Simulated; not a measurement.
# Run report: C3H7NS, molecular dynamics (part 1 of 4)

C3H7NS, computed with UKS B3LYP-D4/STO-3G.

It belongs to a series of runs on one base structure; here: dynamics from the last frame of an earlier run. Figures and captions count atoms from 1; the log counts them from 0 in places.

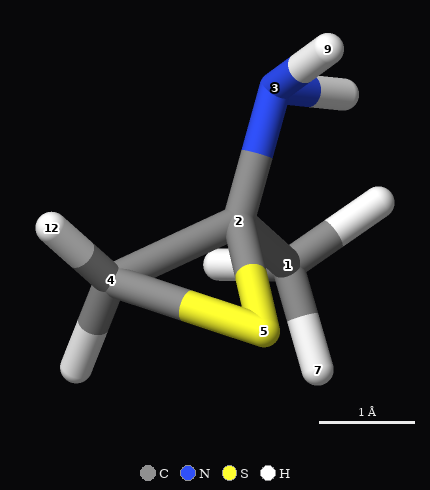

Fig. 1: The input geometry (stick view, seen at a tilt; atoms are numbered from 1 in the order of the input).

## Input
```yaml
crystal:
  periodic: [false, false, false]
  atoms:
    - { symbol: C, position_ang: [-0.966858, 0.459879, 0.772157] }
    - { symbol: C, position_ang: [0.303091, 0.157548, -0.128587] }
    - { symbol: "N", position_ang: [1.327422, 0.581463, 0.82537] }
    - { symbol: C, position_ang: [0.259894, -1.126951, -1.035276] }
    - { symbol: S, position_ang: [0.139881, 0.561481, -1.873685] }
    - { symbol: H, position_ang: [-0.720365, 1.389723, 1.492154] }
    - { symbol: H, position_ang: [-1.817806, 0.745391, 0.062127] }
    - { symbol: H, position_ang: [-1.305702, -0.349067, 1.29102] }
    - { symbol: H, position_ang: [2.047324, 1.24751, 0.496742] }
    - { symbol: H, position_ang: [0.743745, 1.179636, 1.446412] }
    - { symbol: H, position_ang: [-0.918148, -1.631508, -0.955611] }
    - { symbol: H, position_ang: [1.142068, -1.638023, -1.259799] }
magnetization:
  spin_polarized: true
basis:
  gaussian: { orbitals: STO-3G }
hamiltonian:
  xc: b3lyp
  dispersion: d4
md:
  timestep: 0.25
  n_steps: 264
  ensemble: nvt_langevin
  temperature: 400.0
  initial_velocities: maxwell_boltzmann
  seed: 222428
  friction: 0.005
```

Run on 1 thread of an x86-64 CPU, shared host.

Run as:
```bash
dft run input.yaml --threads 1 --pin off --max-ram 2048MiB --backend cpu --events-out ev --progress --plain --runs-dir out
```

## The program's output
```
Engine: dft, x86_64-unknown-linux-gnu
Functional definition: B3LYP
  parameter a0 = 0.2
  parameter ax = 0.72
  parameter ac = 0.81
  exchange = (1 - a0 - ax)*slater_x + ax*b88_x + a0*exact_x
  correlation = (1 - ac)*vwn_rpa_c + ac*lyp_c
529 factors; integrals over basis functions are off by at most 1.6e-5 eV
mean field evaluation 1: about -15368.2286 eV, gradient 1.3e1 eV
mean field evaluation 2: about -15367.9092 eV, gradient 1.5e1 eV
mean field evaluation 4: about -15369.2448 eV, gradient 8.0e-1 eV
mean field evaluation 8: about -15369.1748 eV, gradient 3.9e-3 eV
mean field -15369.17476024 eV, -564.8067548381 hartree, gradient 1.3e-5 eV, S^2 0.000000; 0 other end points of the search recorded, 0 dependent functions left out
the calculation of the forces begins
reference -15369.17494942 eV, -564.8067617901 hartree; 24, 24 occupied and 12, 12 virtual orbitals, 529 factors
md step     0: t =     0.00 fs  T =   366.7 K  F+E_penalty+E_count = -15369.60100136 eV  E_kin = 0.568744 eV  (25 SCF iters)
these checks for a lower state are left out or cut short: starts, cluster_reference, orbital_swaps, neighbouring_geometries, increment
529 factors; integrals over basis functions are off by at most 1.7e-5 eV
mean field evaluation 16: about -15369.2117 eV, gradient 3.0e-1 eV
mean field -15369.21239418 eV, -564.8081378597 hartree, gradient 1.8e-5 eV, S^2 0.000000; 0 other end points of the search recorded, 0 dependent functions left out
the calculation of the forces begins
reference -15369.21258331 eV, -564.8081448104 hartree; 24, 24 occupied and 12, 12 virtual orbitals, 529 factors
md step     1: t =     0.25 fs  T =   371.2 K  F+E_penalty+E_count = -15369.63861534 eV  E_kin = 0.575787 eV  (23 SCF iters)
[... from here on the SCF iterations and repeated set-up lines of each step are left out, up to the last step ...]
md step     2: t =     0.50 fs  T =   414.6 K  F+E_penalty+E_count = -15369.70765482 eV  E_kin = 0.643093 eV  (23 SCF iters)
md step     3: t =     0.75 fs  T =   472.5 K  F+E_penalty+E_count = -15369.80408299 eV  E_kin = 0.732941 eV  (23 SCF iters)
md step     4: t =     1.00 fs  T =   542.9 K  F+E_penalty+E_count = -15369.92007547 eV  E_kin = 0.842054 eV  (23 SCF iters)
md step     5: t =     1.25 fs  T =   627.9 K  F+E_penalty+E_count = -15370.04363738 eV  E_kin = 0.973880 eV  (23 SCF iters)
md step     6: t =     1.50 fs  T =   695.7 K  F+E_penalty+E_count = -15370.16457535 eV  E_kin = 1.079072 eV  (29 SCF iters)
md step     7: t =     1.75 fs  T =   761.7 K  F+E_penalty+E_count = -15370.27541398 eV  E_kin = 1.181487 eV  (29 SCF iters)
md step     8: t =     2.00 fs  T =   823.7 K  F+E_penalty+E_count = -15370.36814148 eV  E_kin = 1.277583 eV  (29 SCF iters)
md step     9: t =     2.25 fs  T =   882.0 K  F+E_penalty+E_count = -15370.43543503 eV  E_kin = 1.368145 eV  (29 SCF iters)
md step    10: t =     2.50 fs  T =   915.3 K  F+E_penalty+E_count = -15370.47140469 eV  E_kin = 1.419752 eV  (29 SCF iters)
md step    11: t =     2.75 fs  T =   907.0 K  F+E_penalty+E_count = -15370.47264544 eV  E_kin = 1.406828 eV  (29 SCF iters)
md step    12: t =     3.00 fs  T =   899.1 K  F+E_penalty+E_count = -15370.43952399 eV  E_kin = 1.394574 eV  (29 SCF iters)
md step    13: t =     3.25 fs  T =   868.3 K  F+E_penalty+E_count = -15370.37389780 eV  E_kin = 1.346810 eV  (29 SCF iters)
md step    14: t =     3.50 fs  T =   811.4 K  F+E_penalty+E_count = -15370.28295039 eV  E_kin = 1.258627 eV  (28 SCF iters)
md step    15: t =     3.75 fs  T =   749.0 K  F+E_penalty+E_count = -15370.17826979 eV  E_kin = 1.161819 eV  (29 SCF iters)
md step    16: t =     4.00 fs  T =   676.5 K  F+E_penalty+E_count = -15370.07428306 eV  E_kin = 1.049281 eV  (28 SCF iters)
md step    17: t =     4.25 fs  T =   629.3 K  F+E_penalty+E_count = -15369.99012831 eV  E_kin = 0.976101 eV  (28 SCF iters)
md step    18: t =     4.50 fs  T =   607.7 K  F+E_penalty+E_count = -15369.94201067 eV  E_kin = 0.942573 eV  (26 SCF iters)
md step    19: t =     4.75 fs  T =   615.7 K  F+E_penalty+E_count = -15369.94035502 eV  E_kin = 0.955008 eV  (28 SCF iters)
md step    20: t =     5.00 fs  T =   638.5 K  F+E_penalty+E_count = -15369.98773151 eV  E_kin = 0.990435 eV  (28 SCF iters)
md step    21: t =     5.25 fs  T =   694.4 K  F+E_penalty+E_count = -15370.07848760 eV  E_kin = 1.077084 eV  (27 SCF iters)
md step    22: t =     5.50 fs  T =   768.2 K  F+E_penalty+E_count = -15370.19906610 eV  E_kin = 1.191599 eV  (27 SCF iters)
md step    23: t =     5.75 fs  T =   834.4 K  F+E_penalty+E_count = -15370.33289583 eV  E_kin = 1.294280 eV  (27 SCF iters)
md step    24: t =     6.00 fs  T =   920.5 K  F+E_penalty+E_count = -15370.46413834 eV  E_kin = 1.427760 eV  (26 SCF iters)
md step    25: t =     6.25 fs  T =   995.1 K  F+E_penalty+E_count = -15370.57771343 eV  E_kin = 1.543486 eV  (27 SCF iters)
md step    26: t =     6.50 fs  T =  1033.5 K  F+E_penalty+E_count = -15370.66272621 eV  E_kin = 1.603115 eV  (28 SCF iters)
md step    27: t =     6.75 fs  T =  1041.0 K  F+E_penalty+E_count = -15370.71411232 eV  E_kin = 1.614750 eV  (28 SCF iters)
md step    28: t =     7.00 fs  T =  1045.9 K  F+E_penalty+E_count = -15370.73114978 eV  E_kin = 1.622291 eV  (28 SCF iters)
md step    29: t =     7.25 fs  T =  1047.5 K  F+E_penalty+E_count = -15370.71527790 eV  E_kin = 1.624848 eV  (28 SCF iters)
md step    30: t =     7.50 fs  T =  1009.4 K  F+E_penalty+E_count = -15370.66936254 eV  E_kin = 1.565684 eV  (28 SCF iters)
md step    31: t =     7.75 fs  T =   976.9 K  F+E_penalty+E_count = -15370.59796500 eV  E_kin = 1.515307 eV  (28 SCF iters)
md step    32: t =     8.00 fs  T =   919.4 K  F+E_penalty+E_count = -15370.50674963 eV  E_kin = 1.426033 eV  (27 SCF iters)
md step    33: t =     8.25 fs  T =   868.5 K  F+E_penalty+E_count = -15370.40271472 eV  E_kin = 1.347085 eV  (27 SCF iters)
md step    34: t =     8.50 fs  T =   799.5 K  F+E_penalty+E_count = -15370.29271479 eV  E_kin = 1.240154 eV  (28 SCF iters)
md step    35: t =     8.75 fs  T =   720.2 K  F+E_penalty+E_count = -15370.18504638 eV  E_kin = 1.117107 eV  (28 SCF iters)
md step    36: t =     9.00 fs  T =   661.7 K  F+E_penalty+E_count = -15370.08997301 eV  E_kin = 1.026348 eV  (23 SCF iters)
md step    37: t =     9.25 fs  T =   618.2 K  F+E_penalty+E_count = -15370.01467705 eV  E_kin = 0.958968 eV  (23 SCF iters)
md step    38: t =     9.50 fs  T =   582.8 K  F+E_penalty+E_count = -15369.96570609 eV  E_kin = 0.904028 eV  (26 SCF iters)
md step    39: t =     9.75 fs  T =   561.6 K  F+E_penalty+E_count = -15369.94821052 eV  E_kin = 0.871118 eV  (23 SCF iters)
md step    40: t =    10.00 fs  T =   573.9 K  F+E_penalty+E_count = -15369.96435329 eV  E_kin = 0.890143 eV  (23 SCF iters)
md step    41: t =    10.25 fs  T =   606.2 K  F+E_penalty+E_count = -15370.01447585 eV  E_kin = 0.940355 eV  (23 SCF iters)
md step    42: t =    10.50 fs  T =   654.8 K  F+E_penalty+E_count = -15370.09479849 eV  E_kin = 1.015670 eV  (23 SCF iters)
md step    43: t =    10.75 fs  T =   720.9 K  F+E_penalty+E_count = -15370.19988488 eV  E_kin = 1.118253 eV  (23 SCF iters)
md step    44: t =    11.00 fs  T =   802.8 K  F+E_penalty+E_count = -15370.32152209 eV  E_kin = 1.245188 eV  (23 SCF iters)
md step    45: t =    11.25 fs  T =   897.4 K  F+E_penalty+E_count = -15370.45035278 eV  E_kin = 1.392025 eV  (23 SCF iters)
md step    46: t =    11.50 fs  T =   962.2 K  F+E_penalty+E_count = -15370.57619484 eV  E_kin = 1.492467 eV  (28 SCF iters)
md step    47: t =    11.75 fs  T =  1028.5 K  F+E_penalty+E_count = -15370.69142289 eV  E_kin = 1.595303 eV  (28 SCF iters)
md step    48: t =    12.00 fs  T =  1100.9 K  F+E_penalty+E_count = -15370.79085597 eV  E_kin = 1.707630 eV  (28 SCF iters)
md step    49: t =    12.25 fs  T =  1139.4 K  F+E_penalty+E_count = -15370.86746850 eV  E_kin = 1.767348 eV  (27 SCF iters)
md step    50: t =    12.50 fs  T =  1148.6 K  F+E_penalty+E_count = -15370.91609089 eV  E_kin = 1.781546 eV  (28 SCF iters, 3 dispersion substeps)
md step    51: t =    12.75 fs  T =  1165.8 K  F+E_penalty+E_count = -15370.93403108 eV  E_kin = 1.808288 eV  (28 SCF iters, 3 dispersion substeps)
md step    52: t =    13.00 fs  T =  1138.5 K  F+E_penalty+E_count = -15370.92122203 eV  E_kin = 1.765974 eV  (28 SCF iters, 3 dispersion substeps)
md step    53: t =    13.25 fs  T =  1107.9 K  F+E_penalty+E_count = -15370.88039471 eV  E_kin = 1.718440 eV  (28 SCF iters, 3 dispersion substeps)
md step    54: t =    13.50 fs  T =  1069.5 K  F+E_penalty+E_count = -15370.81547868 eV  E_kin = 1.658894 eV  (28 SCF iters, 3 dispersion substeps)
md step    55: t =    13.75 fs  T =  1020.1 K  F+E_penalty+E_count = -15370.73176518 eV  E_kin = 1.582279 eV  (28 SCF iters, 3 dispersion substeps)
md step    56: t =    14.00 fs  T =   948.7 K  F+E_penalty+E_count = -15370.63771191 eV  E_kin = 1.471560 eV  (28 SCF iters, 3 dispersion substeps)
md step    57: t =    14.25 fs  T =   906.6 K  F+E_penalty+E_count = -15370.54653186 eV  E_kin = 1.406271 eV  (28 SCF iters, 3 dispersion substeps)
md step    58: t =    14.50 fs  T =   866.4 K  F+E_penalty+E_count = -15370.47152903 eV  E_kin = 1.343933 eV  (23 SCF iters, 3 dispersion substeps)
md step    59: t =    14.75 fs  T =   837.9 K  F+E_penalty+E_count = -15370.42859524 eV  E_kin = 1.299701 eV  (26 SCF iters, 3 dispersion substeps)
md step    60: t =    15.00 fs  T =   818.9 K  F+E_penalty+E_count = -15370.42904206 eV  E_kin = 1.270256 eV  (22 SCF iters, 3 dispersion substeps)
md step    61: t =    15.25 fs  T =   849.7 K  F+E_penalty+E_count = -15370.47551973 eV  E_kin = 1.317996 eV  (23 SCF iters, 3 dispersion substeps)
md step    62: t =    15.50 fs  T =   915.5 K  F+E_penalty+E_count = -15370.56384840 eV  E_kin = 1.419981 eV  (22 SCF iters, 3 dispersion substeps)
md step    63: t =    15.75 fs  T =   979.2 K  F+E_penalty+E_count = -15370.67944345 eV  E_kin = 1.518804 eV  (23 SCF iters, 3 dispersion substeps)
md step    64: t =    16.00 fs  T =  1062.8 K  F+E_penalty+E_count = -15370.80248964 eV  E_kin = 1.648469 eV  (28 SCF iters, 3 dispersion substeps)
md step    65: t =    16.25 fs  T =  1124.8 K  F+E_penalty+E_count = -15370.91606290 eV  E_kin = 1.744697 eV  (28 SCF iters, 3 dispersion substeps)
md step    66: t =    16.50 fs  T =  1201.0 K  F+E_penalty+E_count = -15371.00614067 eV  E_kin = 1.862875 eV  (28 SCF iters, 3 dispersion substeps)
md step    67: t =    16.75 fs  T =  1248.7 K  F+E_penalty+E_count = -15371.06114921 eV  E_kin = 1.936945 eV  (28 SCF iters, 3 dispersion substeps)
md step    68: t =    17.00 fs  T =  1261.6 K  F+E_penalty+E_count = -15371.07518915 eV  E_kin = 1.956824 eV  (28 SCF iters, 3 dispersion substeps)
md step    69: t =    17.25 fs  T =  1250.1 K  F+E_penalty+E_count = -15371.04771025 eV  E_kin = 1.939049 eV  (28 SCF iters, 3 dispersion substeps)
md step    70: t =    17.50 fs  T =  1199.1 K  F+E_penalty+E_count = -15370.98266022 eV  E_kin = 1.859995 eV  (28 SCF iters, 3 dispersion substeps)
md step    71: t =    17.75 fs  T =  1124.6 K  F+E_penalty+E_count = -15370.88621260 eV  E_kin = 1.744335 eV  (28 SCF iters, 3 dispersion substeps)
md step    72: t =    18.00 fs  T =  1039.9 K  F+E_penalty+E_count = -15370.76697879 eV  E_kin = 1.613003 eV  (28 SCF iters, 3 dispersion substeps)
md step    73: t =    18.25 fs  T =   946.1 K  F+E_penalty+E_count = -15370.63606221 eV  E_kin = 1.467538 eV  (28 SCF iters, 3 dispersion substeps)
md step    74: t =    18.50 fs  T =   851.9 K  F+E_penalty+E_count = -15370.50465450 eV  E_kin = 1.321475 eV  (30 SCF iters, 3 dispersion substeps)
md step    75: t =    18.75 fs  T =   776.0 K  F+E_penalty+E_count = -15370.38296582 eV  E_kin = 1.203704 eV  (24 SCF iters, 3 dispersion substeps)
md step    76: t =    19.00 fs  T =   721.8 K  F+E_penalty+E_count = -15370.27917277 eV  E_kin = 1.119646 eV  (23 SCF iters, 3 dispersion substeps)
md step    77: t =    19.25 fs  T =   673.3 K  F+E_penalty+E_count = -15370.20004752 eV  E_kin = 1.044398 eV  (23 SCF iters, 3 dispersion substeps)
md step    78: t =    19.50 fs  T =   651.4 K  F+E_penalty+E_count = -15370.14970910 eV  E_kin = 1.010348 eV  (23 SCF iters, 3 dispersion substeps)
md step    79: t =    19.75 fs  T =   643.6 K  F+E_penalty+E_count = -15370.13153535 eV  E_kin = 0.998298 eV  (23 SCF iters, 3 dispersion substeps)
md step    80: t =    20.00 fs  T =   653.5 K  F+E_penalty+E_count = -15370.14789968 eV  E_kin = 1.013586 eV  (26 SCF iters, 3 dispersion substeps)
md step    81: t =    20.25 fs  T =   696.8 K  F+E_penalty+E_count = -15370.19664767 eV  E_kin = 1.080837 eV  (23 SCF iters, 3 dispersion substeps)
md step    82: t =    20.50 fs  T =   737.0 K  F+E_penalty+E_count = -15370.27043526 eV  E_kin = 1.143151 eV  (23 SCF iters, 3 dispersion substeps)
md step    83: t =    20.75 fs  T =   794.7 K  F+E_penalty+E_count = -15370.36020018 eV  E_kin = 1.232665 eV  (24 SCF iters, 3 dispersion substeps)
md step    84: t =    21.00 fs  T =   861.0 K  F+E_penalty+E_count = -15370.45690590 eV  E_kin = 1.335543 eV  (24 SCF iters, 3 dispersion substeps)
md step    85: t =    21.25 fs  T =   909.8 K  F+E_penalty+E_count = -15370.55126759 eV  E_kin = 1.411232 eV  (23 SCF iters, 3 dispersion substeps)
md step    86: t =    21.50 fs  T =   966.4 K  F+E_penalty+E_count = -15370.63715507 eV  E_kin = 1.498980 eV  (24 SCF iters, 3 dispersion substeps)
md step    87: t =    21.75 fs  T =  1013.7 K  F+E_penalty+E_count = -15370.71179369 eV  E_kin = 1.572411 eV  (29 SCF iters, 3 dispersion substeps)
md step    88: t =    22.00 fs  T =  1047.0 K  F+E_penalty+E_count = -15370.77251232 eV  E_kin = 1.624031 eV  (29 SCF iters, 3 dispersion substeps)
md step    89: t =    22.25 fs  T =  1071.5 K  F+E_penalty+E_count = -15370.81433417 eV  E_kin = 1.661960 eV  (29 SCF iters, 3 dispersion substeps)
md step    90: t =    22.50 fs  T =  1084.3 K  F+E_penalty+E_count = -15370.83287811 eV  E_kin = 1.681816 eV  (29 SCF iters, 3 dispersion substeps)
md step    91: t =    22.75 fs  T =  1095.0 K  F+E_penalty+E_count = -15370.82698654 eV  E_kin = 1.698439 eV  (28 SCF iters, 3 dispersion substeps)
md step    92: t =    23.00 fs  T =  1059.4 K  F+E_penalty+E_count = -15370.79614138 eV  E_kin = 1.643242 eV  (29 SCF iters, 3 dispersion substeps)
md step    93: t =    23.25 fs  T =  1015.7 K  F+E_penalty+E_count = -15370.74283527 eV  E_kin = 1.575503 eV  (29 SCF iters, 3 dispersion substeps)
md step    94: t =    23.50 fs  T =   962.0 K  F+E_penalty+E_count = -15370.67271797 eV  E_kin = 1.492117 eV  (30 SCF iters, 3 dispersion substeps)
md step    95: t =    23.75 fs  T =   900.9 K  F+E_penalty+E_count = -15370.59023493 eV  E_kin = 1.397452 eV  (29 SCF iters, 3 dispersion substeps)
md step    96: t =    24.00 fs  T =   855.8 K  F+E_penalty+E_count = -15370.50115073 eV  E_kin = 1.327427 eV  (29 SCF iters, 3 dispersion substeps)
md step    97: t =    24.25 fs  T =   800.7 K  F+E_penalty+E_count = -15370.41629855 eV  E_kin = 1.242028 eV  (29 SCF iters, 3 dispersion substeps)
md step    98: t =    24.50 fs  T =   746.6 K  F+E_penalty+E_count = -15370.34712970 eV  E_kin = 1.157989 eV  (29 SCF iters, 3 dispersion substeps)
md step    99: t =    24.75 fs  T =   705.0 K  F+E_penalty+E_count = -15370.30611666 eV  E_kin = 1.093568 eV  (23 SCF iters, 3 dispersion substeps)
md step   100: t =    25.00 fs  T =   704.1 K  F+E_penalty+E_count = -15370.30516276 eV  E_kin = 1.092165 eV  (26 SCF iters, 3 dispersion substeps)
md step   101: t =    25.25 fs  T =   715.7 K  F+E_penalty+E_count = -15370.34512876 eV  E_kin = 1.110080 eV  (23 SCF iters, 3 dispersion substeps)
md step   102: t =    25.50 fs  T =   779.7 K  F+E_penalty+E_count = -15370.42142687 eV  E_kin = 1.209336 eV  (23 SCF iters, 3 dispersion substeps)
md step   103: t =    25.75 fs  T =   832.0 K  F+E_penalty+E_count = -15370.52186427 eV  E_kin = 1.290568 eV  (23 SCF iters, 3 dispersion substeps)
md step   104: t =    26.00 fs  T =   894.8 K  F+E_penalty+E_count = -15370.62911871 eV  E_kin = 1.387897 eV  (29 SCF iters, 3 dispersion substeps)
md step   105: t =    26.25 fs  T =   958.5 K  F+E_penalty+E_count = -15370.72761317 eV  E_kin = 1.486712 eV  (28 SCF iters, 3 dispersion substeps)
md step   106: t =    26.50 fs  T =  1004.1 K  F+E_penalty+E_count = -15370.80286048 eV  E_kin = 1.557484 eV  (29 SCF iters, 3 dispersion substeps)
md step   107: t =    26.75 fs  T =  1030.8 K  F+E_penalty+E_count = -15370.84453253 eV  E_kin = 1.598952 eV  (29 SCF iters, 3 dispersion substeps)
md step   108: t =    27.00 fs  T =  1029.6 K  F+E_penalty+E_count = -15370.84686954 eV  E_kin = 1.597080 eV  (29 SCF iters, 3 dispersion substeps)
md step   109: t =    27.25 fs  T =  1005.8 K  F+E_penalty+E_count = -15370.81081947 eV  E_kin = 1.560128 eV  (29 SCF iters, 3 dispersion substeps)
md step   110: t =    27.50 fs  T =   951.5 K  F+E_penalty+E_count = -15370.74131682 eV  E_kin = 1.475929 eV  (29 SCF iters, 3 dispersion substeps)
md step   111: t =    27.75 fs  T =   887.6 K  F+E_penalty+E_count = -15370.64590866 eV  E_kin = 1.376781 eV  (29 SCF iters, 3 dispersion substeps)
md step   112: t =    28.00 fs  T =   830.0 K  F+E_penalty+E_count = -15370.53230143 eV  E_kin = 1.287391 eV  (29 SCF iters, 3 dispersion substeps)
md step   113: t =    28.25 fs  T =   757.5 K  F+E_penalty+E_count = -15370.41085722 eV  E_kin = 1.174948 eV  (30 SCF iters, 3 dispersion substeps)
md step   114: t =    28.50 fs  T =   696.2 K  F+E_penalty+E_count = -15370.29485058 eV  E_kin = 1.079865 eV  (29 SCF iters, 3 dispersion substeps)
md step   115: t =    28.75 fs  T =   637.8 K  F+E_penalty+E_count = -15370.19518789 eV  E_kin = 0.989282 eV  (24 SCF iters, 3 dispersion substeps)
md step   116: t =    29.00 fs  T =   581.2 K  F+E_penalty+E_count = -15370.11957358 eV  E_kin = 0.901502 eV  (23 SCF iters, 3 dispersion substeps)
md step   117: t =    29.25 fs  T =   544.3 K  F+E_penalty+E_count = -15370.07132449 eV  E_kin = 0.844207 eV  (23 SCF iters, 3 dispersion substeps)
md step   118: t =    29.50 fs  T =   541.8 K  F+E_penalty+E_count = -15370.05353479 eV  E_kin = 0.840407 eV  (23 SCF iters, 3 dispersion substeps)
md step   119: t =    29.75 fs  T =   539.0 K  F+E_penalty+E_count = -15370.06542154 eV  E_kin = 0.836010 eV  (23 SCF iters, 3 dispersion substeps)
md step   120: t =    30.00 fs  T =   565.8 K  F+E_penalty+E_count = -15370.10232937 eV  E_kin = 0.877689 eV  (27 SCF iters, 3 dispersion substeps)
md step   121: t =    30.25 fs  T =   607.0 K  F+E_penalty+E_count = -15370.15829146 eV  E_kin = 0.941498 eV  (24 SCF iters, 3 dispersion substeps)
md step   122: t =    30.50 fs  T =   659.3 K  F+E_penalty+E_count = -15370.22777287 eV  E_kin = 1.022647 eV  (24 SCF iters, 3 dispersion substeps)
md step   123: t =    30.75 fs  T =   714.3 K  F+E_penalty+E_count = -15370.30512955 eV  E_kin = 1.108014 eV  (30 SCF iters, 3 dispersion substeps)
md step   124: t =    31.00 fs  T =   773.6 K  F+E_penalty+E_count = -15370.38179248 eV  E_kin = 1.199924 eV  (29 SCF iters, 3 dispersion substeps)
md step   125: t =    31.25 fs  T =   827.3 K  F+E_penalty+E_count = -15370.45251462 eV  E_kin = 1.283281 eV  (30 SCF iters, 3 dispersion substeps)
md step   126: t =    31.50 fs  T =   875.6 K  F+E_penalty+E_count = -15370.51393504 eV  E_kin = 1.358188 eV  (29 SCF iters, 3 dispersion substeps)
```

The B3LYP-D4/STO-3G dynamics run behind this (12 atoms in its input) took 11 min of wall time on one thread (processor not recorded). The program was a development build.
